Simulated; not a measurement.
## Single-point calculation, with input and output: LuAs

- system: LuAs (Pm-3m, 2 atoms in the cell)
- method: DFT, PBE, plane waves, PAW, no spin polarisation

The structure was built on a prototype by a generator. The run did not end well. The geometry comes from this level: r2SCAN. Figures and captions count atoms from 1; the log counts them from 0 in places.

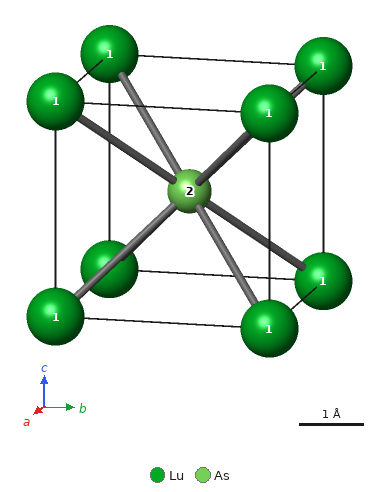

Figure 1. The input geometry (ball-and-stick view of the cell of the calculation, seen slightly off an axis; atoms are numbered from 1 in the order of the input). Near neighbours in the crystal (not all of them lie inside the picture): Lu has 8 As at 3.03 Å; As has 8 Lu at 3.03 Å.

The input:
```yaml
crystal:
  lattice:
    - [3.4948490998, 0.0, 0.0]
    - [0.0, 3.4948490998, 0.0]
    - [0.0, 0.0, 3.4948490998]
  atoms:
    - { symbol: Lu, position: [0.0, 0.0, 0.0] }
    - { symbol: As, position: [0.5, 0.5, 0.5] }
kpoints:
  mp_grid: { grid: [6, 6, 6] }
hamiltonian:
  xc: pbe
scf:
  occupations: { method: fermi_dirac, width: 0.02 }
  n_extra_bands: 4
  max_iter: 1
output:
  forces: true
  stress: true
  eigenvalues: true
```

Run as:
```bash
dft run input.yaml --threads 4 --pin off --max-ram 3686MiB --backend cpu --events-out ev --progress --plain --runs-dir out
```

What the program printed:
```
scf.n_extra_bands = 4 over 20 filled bands (N_el = 40.0): the run solves 24 bands
Engine: dft, x86_64-unknown-linux-gnu
Pseudopotentials: kind: paw
Pseudopotential: Lu, paw, valence charge 25, recommended cutoff 420 eV (normal), Lu.paw
Pseudopotential: As, paw, valence charge 15, recommended cutoff 420 eV (normal), As.paw
Functional definition: PBE
  parameter kappa = 0.804
  parameter beta = 0.06672455060314922
  exchange = pbe_x(kappa = kappa, mu = beta*pi^2/3)
  correlation = pbe_c(beta = beta)
Crystal: 2 atoms, lattice volume = 42.686 Å³
Basis set: ecut = 420 eV, 847 PW (Γ), exchange–correlation on 48×48×48 points (8 copies of the dense FFT grid, shifted against one another)
Bands: 24, of which v1, the nominal top of the filled ones, is band 20 counted from 1 (19 counted from 0)
Symmetry: 48 space group operations
Space group: Pm-3m (ITA 221), of the structure as read, at distance tolerance 3.5e-5 Å
k-points: 20 of 216
Non-local potential: Lu, projectors of the file, l = 0: 3, l = 1: 2, l = 2: 2, l = 3: 3
Non-local potential: As, projectors of the file, l = 0: 2, l = 1: 2, l = 2: 3, l = 3: 1
PAW form: soft (Blöchl's): semilocal exchange-correlation on the pseudo side does not see the compensation charge
PAW one-centre angular grid: Lu, 590 points (default); XC on 64 Gauss nodes
PAW one-centre angular grid: As, 590 points (default); XC on 64 Gauss nodes
Initial density: superposition of atomic densities (neutral atoms: chi_scale 0, normalization atom), corrected by the library's trained network
Initial wavefunctions: pseudopotential atomic-orbital guess
Functional: x = pbe(κ = 0.804, μ = 0.2195149727645171), c = pbe(β = 0.06672455060314922)
SCF iter   1: F=—  HF=-19590.383552 eV  |F-HF|=—  |Δ(HF+E_count)|=         —  Δρ=4.69e-3  dr2=1.58e-2  ethr=1.77e-3  ⟨swp⟩=7.2  Hψ=6063  notcnv=0
preconditioner: auto → Resta (q_TF=auto, 2.699 Å⁻¹)  ε∞=4.3  [insulator: Δε(μ)=0.167 eV  Ē_g=19.410 eV  σ=0.020 eV  W_gap=0.85  n_scr=18 (ndim 8)  ℏωp=35.0 eV  f_vac=0.000  D(μ)=0.42/eV (n_scr^D=0)  ε∞_Penn≈4.3]
Error: did not converge after 1 iterations: dr2 = 1.58e-2 (threshold 1.00e-7), under the density mixer `msr1`, which `scf.mixing.algorithm: auto` chose by the deck's other keys (type `scf.mixing.algorithm: msr1` to keep it); raise `scf.max_iter`, which need not help a stalled SCF, or adjust the mixing (`scf.mixing`) or, under a smearing, its width (`scf.occupations.width`, in either direction: another width is another result); this SCF holds its density and magnetisation to the symmetry operations that it keeps, and cannot end on a state that breaks one of them: if the state sought breaks one, re-run with `crystal.symmetry.detect: false`, without `crystal.symmetry.time_reversal: true`, on a non-collinear deck whose state breaks time reversal, with `crystal.symmetry.time_reversal: false` beside it (there exact exchange or a DFT+U term alone can polarise the run; a magnetic state wants starting moments), where the deck allows it (that run may end on another state, and need not converge either); this run sums exchange and correlation on more points than the dense box has (`basis.xc_grid`), where a deck that converges on the dense box may not converge: try another level (where the key is left out runs that use forces, runs that use the stress, dielectric runs by a finite field, finite-displacement phonons, runs of phonons.displacement_patterns under a GGA or a meta-GGA, phonons by method: dfpt, dielectric runs by the response, runs on support functions, runs on PAW files under a meta-GGA or a hybrid on one, runs at kind: all_electron or under a hybrid on a GGA, runs under a text's formulas of a gradient, and runs on PAW files that evaluate rPW86 or Becke's exchange or LYP's correlation can take a finer level, which can go by the root key accuracy; a number is taken as typed), or, where it is served, `1`, the dense box, on which forces and the stress change with where the atoms sit on the grid; a lower level also moves a field's Born charges, by the response (dielectric, § Limitations, in the input reference) or by a finite field; under a meta-GGA, try another mixer (`scf.mixing.algorithm: anderson` or `broyden`); mind that the stability of the state on which such a run converges can go unchecked at the default of `scf.lower_state_search`; see `basis.xc_grid`, Limitations — the other mixer that `auto` picks from is left to try (`scf.mixing.algorithm: broyden`); it can need more iterations, either can converge an SCF that the other leaves open, and the two can end on different states; the input reference at `scf.mixing.algorithm` says more, and from which start to try it
```

Outcome:

- outcome: not converged
- space group (tolerance 0.01 Å): Pm-3m (221)
- hardware: 4 threads of an x86-64 CPU, shared host
- wall time: 3 s (CPU time 2.2 s)
- peak memory: 0.32 GiB

Some settings of this run were drawn to be unusual or wrong. The run did not converge. Its last values are not results.
